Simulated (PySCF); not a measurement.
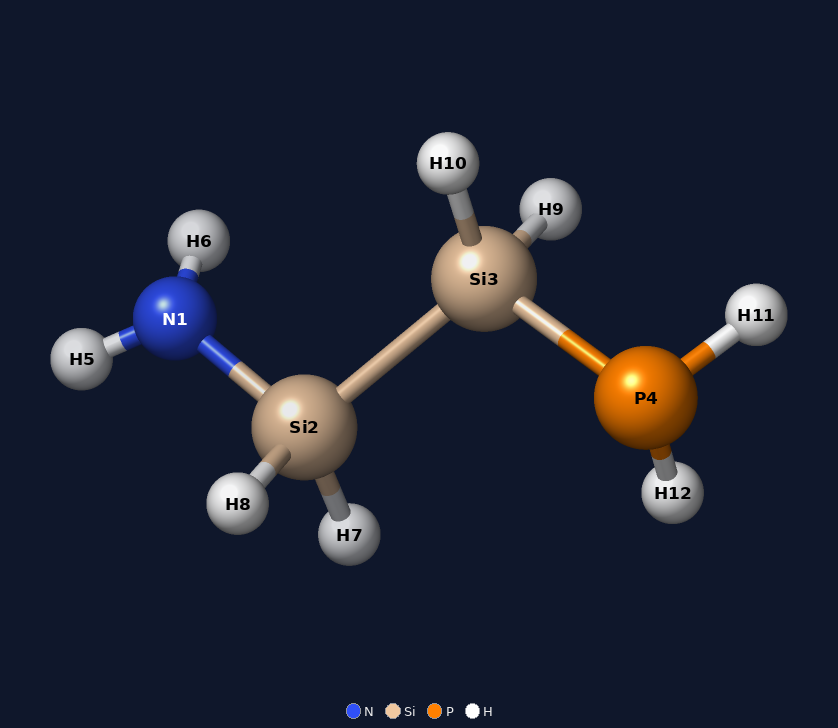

Geometry: an end point of a reaction path computed with GFN2-xTB. Properties computed with B3LYP/pcJ-1 indirect spin-spin coupling, non-relativistic, gas phase (PySCF 2.14.0). Isotopes: 1H, 15N, 31P, 29Si.

Give the spin–spin coupling constants of these pairs, with the number of bonds between them: Si3/P4, Si3/H9, P4/H11, N1/Si3, Si2/P4, P4/H9, Si2/H11, Si3/H6.

| pair | bonds apart | J (Hz) |
| --- | --- | --- |
| Si3, P4 | 1 | 48.3 |
| Si3, H9 | 1 | −195.3 |
| P4, H11 | 1 | 191.7 |
| N1, Si3 | 2 | 5.6 |
| Si2, P4 | 2 | −18.3 |
| P4, H9 | 2 | 8.8 |
| Si2, H11 | 3 | −11.5 |
| Si3, H6 | 3 | −1.0 |

Timing: the B3LYP/pcJ-1 indirect spin-spin coupling run behind this (12 atoms in its input) took 35 s of wall time on one thread of Arm Neoverse V1, with a peak memory of 0.85 GiB. The host was shared with other jobs, which can slow a run.
